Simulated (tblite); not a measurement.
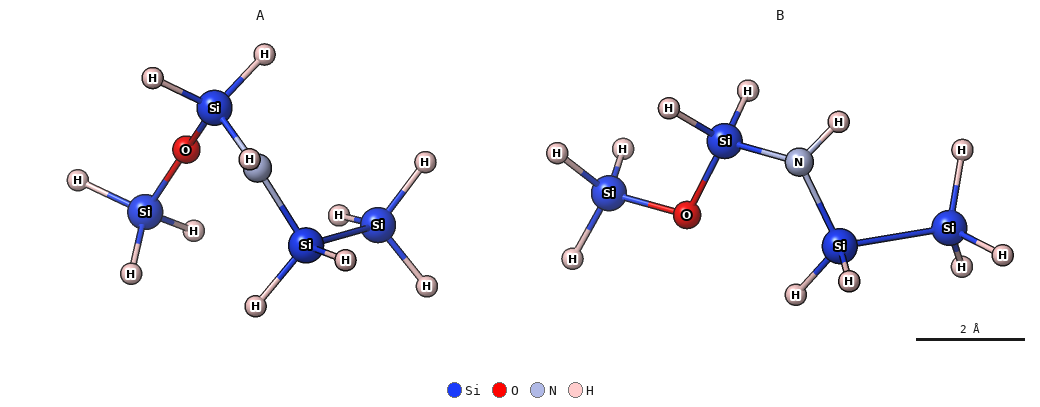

Two geometries of Si$_{4}$NH$_{11}$O, drawn at one scale. One is the start of a relaxation, the other its converged end. Style: ball-and-stick. Shown at a tilt.

Method: GFN2-xTB geometry optimisation, gas phase in tblite 0.8.0. 

Q: Which of the two is the end point?

A: Structure A is the relaxed one. The largest moves after the best rigid fit, 2.27 Å, are those of H atoms. By element the largest moves are H 2.27 Å, O 1.28 Å, Si 1.20 Å, N 0.55 Å. Some distances before and after: Si–Si 2.840 → 3.163 Å, O–Si 1.725 → 1.616 Å, Si–Si 2.228 → 2.302 Å, N–Si 1.779 → 1.725 Å. Among the angles between lasting bonds that change: Si–O–Si 111.5° → 155.9°, Si–N–Si 115.3° → 129.7°, Si–Si–H 107.2° → 114.8°. Among other motions, groups turn about O–Si by about 155°, O–Si by about 125°, Si–Si by about 55°. Over 275 geometry steps the energy falls by 107.4 kJ/mol. Cost: 4 s on 1 thread of Arm Neoverse N1 (shared host).
